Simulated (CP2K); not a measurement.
# SiH2O2 (SMILES O[Si]O) at PBE-D3(BJ)/TZV2P-MOLOPT-SCAN-GTH (core potential, ngrids 4, resp radii CAMBRIDGE)

Aim: the energy difference between two shapes of SiH2O2 at PBE-D3(BJ)/TZV2P-MOLOPT-SCAN-GTH (core potential, ngrids 4, resp radii CAMBRIDGE), from 2 runs. 

The calculation is run with CP2K 2026.2.

4 further runs of the same task are left out: 2 that didn't finish, 2 set aside as unsound or not needed.

### 1 The structure to begin with

SiH2O2: 5 atoms, total charge 0, spin state singlet. As SMILES, `O[Si]O`. The shape is that of a PBE0-D4/def2-TZVP optimisation. This is one conformer, not always the lowest.

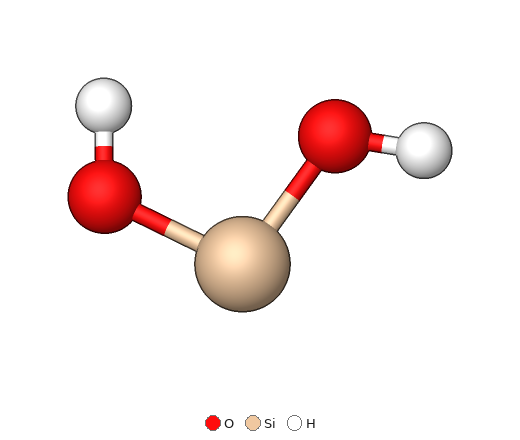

Viewed from a chosen angle; oxygen red, silicon light orange, hydrogen white.

### 2 Energy and one-electron properties at PBE-D3(BJ)/TZV2P-MOLOPT-SCAN-GTH (core potential, ngrids 4, resp radii CAMBRIDGE)

Input file qs.inp:

```
&GLOBAL
    PROJECT_NAME qs
    RUN_TYPE ENERGY_FORCE
    PRINT_LEVEL MEDIUM
&END

&FORCE_EVAL
    METHOD Quickstep
    &DFT
        BASIS_SET_FILE_NAME BASIS_MOLOPT_UZH
        POTENTIAL_FILE_NAME POTENTIAL_UZH
        CHARGE 0
        MULTIPLICITY 1
        &QS
            METHOD GPW
            EPS_DEFAULT 1.0E-10
        &END
        &MGRID
            CUTOFF 350
            REL_CUTOFF 50
            NGRIDS 4
        &END
        &POISSON
            PERIODIC NONE
            POISSON_SOLVER MULTIPOLE
        &END
        &SCF
            SCF_GUESS ATOMIC
            EPS_SCF 1.0E-06
            MAX_SCF 80
            ADDED_MOS 10
            &DIAGONALIZATION
                ALGORITHM STANDARD
            &END
            &MIXING
                METHOD PULAY_MIXING
                ALPHA 0.4
                NBUFFER 4
            &END
        &END
        &XC
            &XC_FUNCTIONAL PBE
            &END
            &VDW_POTENTIAL
                POTENTIAL_TYPE PAIR_POTENTIAL
                &PAIR_POTENTIAL
                    TYPE DFTD3(BJ)
                    PARAMETER_FILE_NAME dftd3.dat
                    REFERENCE_FUNCTIONAL PBE
                    R_CUTOFF 15
                &END
            &END
        &END
        &LOCALIZE
            METHOD JACOBI
            OPERATOR BERRY
            EPS_LOCALIZATION 1.0E-5
            &PRINT
                &WANNIER_CENTERS
                    IONS+CENTERS T
                    FILENAME =centres.xyz
                &END
                &WANNIER_SPREADS
                    FILENAME =spreads.txt
                &END
            &END
        &END
        &PRINT
            &MOMENTS
                PERIODIC F
                REFERENCE COM
                MAX_MOMENT 2
            &END
            &MO ON
                ENERGIES T
                OCCUPATION_NUMBERS T
                NDIGITS 6
                &EACH
                    QS_SCF 0
                &END
                ADD_LAST NUMERIC
            &END
            &HIRSHFELD ON
                SHAPE_FUNCTION DENSITY
            &END
            &VORONOI ON
                FILENAME =voronoi.txt
            &END
            &E_DENSITY_CUBE
                STRIDE 2 2 2
            &END
            &ELF_CUBE
                STRIDE 2 2 2
            &END
            &V_HARTREE_CUBE
                STRIDE 2 2 2
            &END
            &KINETIC_ENERGY ON
            &END
        &END
    &END
    &SUBSYS
        &CELL
            ABC [angstrom] 10.3 8.4 8.4
            PERIODIC NONE
        &END
        &COORD
            UNIT bohr
            O     -2.7272527    -0.1995551    -0.5196747
            Si    -0.4006219    -1.4953403     1.0727975
            O      1.9577563     0.3543236     0.1296352
            H     -2.3279536     1.2262433    -1.5800000
            H      3.5925583    -0.0247554     0.8190073
        &END
        &TOPOLOGY
            &CENTER_COORDINATES
            &END
        &END
        &KIND O
            BASIS_SET TZV2P-MOLOPT-SCAN-GTH-q6
            POTENTIAL GTH-PBE0-q6
        &END
        &KIND Si
            BASIS_SET TZV2P-MOLOPT-SCAN-GTH-q4
            POTENTIAL GTH-PBE0-q4
        &END
        &KIND H
            BASIS_SET TZV2P-MOLOPT-SCAN-GTH-q1
            POTENTIAL GTH-PBE0-q1
        &END
    &END
    &PROPERTIES
        &RESP
            STRIDE 2
            &SPHERE_SAMPLING
                AUTO_VDW_RADII_TABLE CAMBRIDGE
                AUTO_RMIN_SCALE 1.0
                AUTO_RMAX_SCALE 2.0
            &END
        &END
    &END
    &PRINT
        &FORCES ON
        &END
    &END
&END
```

Command:

```
$ OMP_NUM_THREADS=1 cp2k.psmp -i qs.inp -o qs.out
```

Standard output:

```text
CP2K| version string:                                       CP2K version 2026.2
[...]
 GLOBAL| Method name                                                        CP2K
[...]
 GLOBAL| Run type                                                   ENERGY_FORCE
[...]
 DFT| Spin restricted Kohn-Sham (RKS) calculation                            RKS
 DFT| Multiplicity                                                             1
[...]
 DFT| Charge                                                                   0
[...]
 FUNCTIONAL| PBE:
[...]
 QS| Method:                                                                 GPW
[...]
 QS| Density cutoff [a.u.]:                                                175.0
[...]
 QS| Relative density cutoff [a.u.]:                                        25.0
[...]
                             - Atoms:                                          5
[...]
                             - Spherical basis functions:                    115
[...]
 Number of electrons:                                                         18
[...]
     1 NoMix/Diag. 0.40E+00    0.7     1.21658125       -37.0156312886 -3.70E+01
[...]
    24 Pulay/Diag. 0.40E+00    0.8     0.00000023       -37.2342730196 -5.86E-06
  *** SCF run converged in    24 steps ***
[...]
  Overlap energy of the core charge distribution:               0.00000008564590
  Self energy of the core charge distribution:                -95.26080558949600
  Core Hamiltonian energy:                                     26.91704295795084
  Hartree energy:                                              40.04992359076567
  Exchange-correlation energy:                                 -8.93791743900128
  Dispersion energy:                                           -0.00251662546922
  Total energy:                                               -37.23427301960410
[...]
  Dipole moment [Debye]
    X=  0.1669504E+01 Y=  0.7106040E+00 Z= -0.1852772E+00  Total=      1.8238774
  Quadrupole moment [Debye*Angstrom]
[...]
 ENERGY| Total FORCE_EVAL ( QS ) energy [hartree]            -37.234271901117197
 FORCES| Atomic forces [hartree/bohr]
 FORCES|   Atom     x               y               z               |f|
 FORCES|      1 -6.07817654E-03 -8.22506562E-03  4.99568366E-03   1.13821259E-02
 FORCES|      2 -2.51554555E-04 -2.71051209E-03  2.16185555E-03   3.47617245E-03
 FORCES|      3 -8.38224450E-03  4.45056514E-03 -7.96175417E-03   1.23878603E-02
 FORCES|      4  2.28905261E-03  9.63100100E-03 -7.23161369E-03   1.22593711E-02
 FORCES|      5  1.13304790E-02 -2.29119616E-03  4.50160269E-03   1.24053924E-02
 FORCES| Sum    -1.09244399E-03  8.54792267E-04 -3.53422595E-03
 FORCES| Total atomic force                                       3.79669024E-03
[...]
```

It also wrote centres.xyz:

```text
14
 Particles+Wannier centers. Iteration:1_0
  O         3.4778500281        4.1655999889        4.0591999944
 Si         4.7090500203        3.4798999938        4.9018999880
  O         5.9570500129        4.4586999732        4.4027999948
  H         3.6891500112        4.9201000062        3.4981000120
  H         6.8221499719        4.2581000062        4.7675999984
  X        -3.8830625388       -4.0558800738       -3.7990380237
  X         3.6042221918       -3.8361235454        3.7687305112
  X        -4.5934082209       -3.9678512744       -3.6928721550
  X         3.6658755881       -4.1789991784       -3.9935341122
  X        -4.3664069158       -3.7178790709       -4.1727352946
  X        -4.4942608178        4.1129315400       -4.1019087344
  X         3.1971811488        4.0842825093        4.0682774722
  X         3.7562126798        3.8892418624        3.9954368612
  X         4.7091895380        3.0271460297       -3.1311597705
```

It took 21 s on 1 thread of Arm Neoverse V1, shared host; peak memory 0.72 GiB.

Atomic charges (e):

```csv
atom,Mulliken,Hirshfeld,ESP
O1,-0.328,-0.298,-0.340
Si2,+0.348,+0.266,+0.094
O3,-0.328,-0.298,-0.376
H4,+0.163,+0.167,+0.309
H5,+0.145,+0.163,+0.312
```

### 3 The distorted shape at the same level

Input file run.inp:

```
&GLOBAL
  PROJECT run
  RUN_TYPE ENERGY_FORCE
  PRINT_LEVEL MEDIUM
&END
&FORCE_EVAL
  METHOD Quickstep
  &DFT
    BASIS_SET_FILE_NAME BASIS_MOLOPT_UZH
    POTENTIAL_FILE_NAME POTENTIAL_UZH
    CHARGE 0
    MULTIPLICITY 1
    &QS
      METHOD GPW
      EPS_DEFAULT 1.0E-10
    &END
    &MGRID
      CUTOFF 350
      REL_CUTOFF 50
      NGRIDS 4
    &END
    &POISSON
      PERIODIC NONE
      POISSON_SOLVER MULTIPOLE
    &END
    &SCF
      SCF_GUESS ATOMIC
      EPS_SCF 1.0E-06
      MAX_SCF 80
      ADDED_MOS 10
      &DIAGONALIZATION
        ALGORITHM STANDARD
      &END
      &MIXING
        METHOD PULAY_MIXING
        ALPHA 0.4
        NBUFFER 4
      &END
    &END
    &XC
      &XC_FUNCTIONAL PBE
      &END
      &VDW_POTENTIAL
        POTENTIAL_TYPE PAIR_POTENTIAL
        &PAIR_POTENTIAL
          TYPE DFTD3(BJ)
          PARAMETER_FILE_NAME dftd3.dat
          REFERENCE_FUNCTIONAL PBE
          R_CUTOFF 15
        &END
      &END
    &END
    &LOCALIZE
      METHOD JACOBI
      OPERATOR BERRY
      EPS_LOCALIZATION 1.0E-5
      &PRINT
        &WANNIER_CENTERS
          IONS+CENTERS T
          FILENAME =centres.xyz
        &END
        &WANNIER_SPREADS
          FILENAME =spreads.txt
        &END
      &END
    &END
    &PRINT
      &MOMENTS
        PERIODIC F
        REFERENCE COM
        MAX_MOMENT 2
      &END
      &MO ON
        ENERGIES T
        OCCUPATION_NUMBERS T
        NDIGITS 6
        &EACH
          QS_SCF 0
        &END
        ADD_LAST NUMERIC
      &END
      &HIRSHFELD ON
        SHAPE_FUNCTION DENSITY
      &END
      &VORONOI ON
        FILENAME =voronoi.txt
      &END
      &E_DENSITY_CUBE
        STRIDE 2 2 2
      &END
      &ELF_CUBE
        STRIDE 2 2 2
      &END
      &V_HARTREE_CUBE
        STRIDE 2 2 2
      &END
      &KINETIC_ENERGY ON
      &END
    &END
  &END
  &SUBSYS
    &CELL
      ABC [angstrom] 10.3 8.4 8.4
      PERIODIC NONE
    &END
    &COORD
      UNIT bohr
      O     -2.6888875    -0.1121590    -0.5488332
      Si    -0.3382364    -1.5252773     1.1335522
      O      1.9247824     0.4113839     0.1219100
      H     -2.3180382     1.1006521    -1.5254247
      H      3.6030614    -0.0090367     1.0144277
    &END
    &TOPOLOGY
      &CENTER_COORDINATES
      &END
    &END
    &KIND O
      BASIS_SET TZV2P-MOLOPT-SCAN-GTH-q6
      POTENTIAL GTH-PBE0-q6
    &END
    &KIND Si
      BASIS_SET TZV2P-MOLOPT-SCAN-GTH-q4
      POTENTIAL GTH-PBE0-q4
    &END
    &KIND H
      BASIS_SET TZV2P-MOLOPT-SCAN-GTH-q1
      POTENTIAL GTH-PBE0-q1
    &END
  &END
  &PROPERTIES
    &RESP
      STRIDE 2
      &SPHERE_SAMPLING
        AUTO_VDW_RADII_TABLE CAMBRIDGE
        AUTO_RMIN_SCALE 1.0
        AUTO_RMAX_SCALE 2.0
      &END
    &END
  &END
  &PRINT
    &FORCES ON
    &END
  &END
&END
```

Command:

```
$ OMP_NUM_THREADS=1 cp2k.psmp run.inp > run.out
```

Standard output:

```text
CP2K| version string:                                       CP2K version 2026.2
[...]
 GLOBAL| Method name                                                        CP2K
[...]
 GLOBAL| Run type                                                   ENERGY_FORCE
[...]
 DFT| Spin restricted Kohn-Sham (RKS) calculation                            RKS
 DFT| Multiplicity                                                             1
[...]
 DFT| Charge                                                                   0
[...]
 FUNCTIONAL| PBE:
[...]
 QS| Method:                                                                 GPW
[...]
 QS| Density cutoff [a.u.]:                                                175.0
[...]
 QS| Relative density cutoff [a.u.]:                                        25.0
[...]
                             - Atoms:                                          5
[...]
                             - Spherical basis functions:                    115
[...]
 Number of electrons:                                                         18
[...]
     1 NoMix/Diag. 0.40E+00    0.7     1.24849985       -36.9912502908 -3.70E+01
[...]
    22 Pulay/Diag. 0.40E+00    0.8     0.00000100       -37.2100135939  5.26E-06
  *** SCF run converged in    22 steps ***
[...]
  Overlap energy of the core charge distribution:               0.00000180056249
  Self energy of the core charge distribution:                -95.26080558949600
  Core Hamiltonian energy:                                     26.97270585009704
  Hartree energy:                                              40.03138949605697
  Exchange-correlation energy:                                 -8.95078393908575
  Dispersion energy:                                           -0.00252121208245
  Total energy:                                               -37.21001359394771
[...]
  Dipole moment [Debye]
    X=  0.1892387E+01 Y=  0.3097303E+00 Z=  0.2158801E+00  Total=      1.9296800
  Quadrupole moment [Debye*Angstrom]
[...]
 ENERGY| Total FORCE_EVAL ( QS ) energy [hartree]            -37.210013505794514
 FORCES| Atomic forces [hartree/bohr]
 FORCES|   Atom     x               y               z               |f|
 FORCES|      1 -3.17032712E-02 -1.57197106E-01  1.28467225E-01   2.05474707E-01
 FORCES|      2 -2.34813068E-02  1.64963266E-02 -1.76819041E-02   3.37068285E-02
 FORCES|      3  4.49171807E-02 -7.00504154E-03  2.67490432E-02   5.27459481E-02
 FORCES|      4  4.45314051E-02  1.42360867E-01 -1.13319372E-01   1.87325766E-01
 FORCES|      5 -3.37252211E-02  1.12935112E-02 -2.17097902E-02   4.16683204E-02
 FORCES| Sum     5.38786617E-04  5.94855768E-03  2.50520133E-03
 FORCES| Total atomic force                                       6.47701036E-03
[...]
```

It also wrote spreads.txt:

```text
9
1_0
     1      1.56499208      1.50648317
     2      1.89723469      1.81859576
     3      2.24161680      2.12856410
     4      2.23602241      2.12065009
     5      2.11208815      2.00866283
     6      2.19854952      2.09179177
     7      1.99836873      1.91157031
     8      2.25047337      2.13059112
     9      5.50344428      4.85792601
 Total    22.0027900451   20.5748351602
```

Run time: 20 s. Hardware: 1 thread of Arm Neoverse V1, shared host; peak memory 0.73 GiB.

Atomic charges (e):

```csv
atom,Mulliken,Hirshfeld,ESP
O1,-0.366,-0.316,-0.387
Si2,+0.393,+0.291,+0.131
O3,-0.314,-0.288,-0.362
H4,+0.151,+0.149,+0.318
H5,+0.136,+0.164,+0.300
```

### 4 Results

At PBE-D3(BJ)/TZV2P-MOLOPT-SCAN-GTH (core potential, ngrids 4, resp radii CAMBRIDGE):

| quantity | value |
| --- | --- |
| first shape: total energy | -37.23427 Eh |
| first shape: dipole moment | 1.82 D |
| first shape: HOMO energy | -6.02 eV |
| first shape: LUMO energy | -1.88 eV |
| first shape: HOMO–LUMO gap | 4.14 eV |
| first shape: dispersion energy | -6.61 kJ/mol |
| distorted shape: total energy | -37.21001 Eh |
| distorted shape: dipole moment | 1.93 D |
| distorted shape: HOMO energy | -6.28 eV |
| distorted shape: LUMO energy | -2.09 eV |
| distorted shape: HOMO–LUMO gap | 4.19 eV |
| distorted shape: dispersion energy | -6.62 kJ/mol |
| distorted shape: largest force on an atom | 10.566 eV/Å |
| energy change with the atoms displaced | 0.660 eV |

With the atoms displaced the energy rises by 0.66 eV (63.7 kJ/mol). The first shape isn't relaxed at this level, so the change isn't measured from a minimum.
